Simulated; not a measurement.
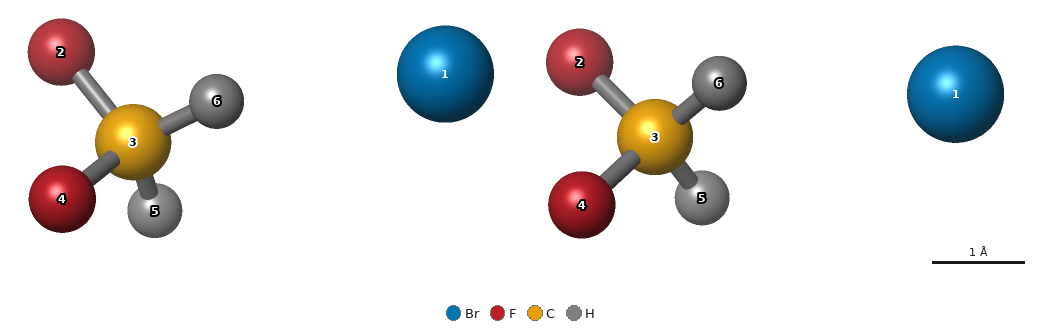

Two geometries of CH$_{2}$BrF$_{2}$ (charge −1) (coarse preliminary run), drawn at one scale. One is the start of a relaxation, the other its converged end. The picture is a ball-and-stick view, seen from a free direction.

Level of theory: RKS PBE-D4/def2-SVPD. Settings: force threshold 0.03 eV/Å; at most 250 steps.

Which geometry has the lower energy?

Answer. The left one is the relaxed one. Over 9 accepted moves (11 points after the start) the energy falls by 0.064 eV. Largest force component: 1.2 eV/Å at the start, 0.018 eV/Å at the end. The line search rejected the trial steps at points 6, 8 of the run, counted from 0. The atom that moves furthest after the best rigid fit is H5 (0.36 Å). Largest moves by element: H 0.36 Å, Br 0.33 Å, F 0.13 Å, C 0.08 Å. Near-neighbour distances that change, for instance: C3–F4 1.359 → 1.386 Å, C3–H6 1.096 → 1.115 Å, C3–H5 1.095 → 1.110 Å. Cost: 5.5 s on 4 threads of AMD EPYC 9R45 96-Core, with other jobs on the host.

Limits of the set-up: the start holds two separate molecules, 2.6 Å apart at their closest, whose relative position is a soft coordinate.
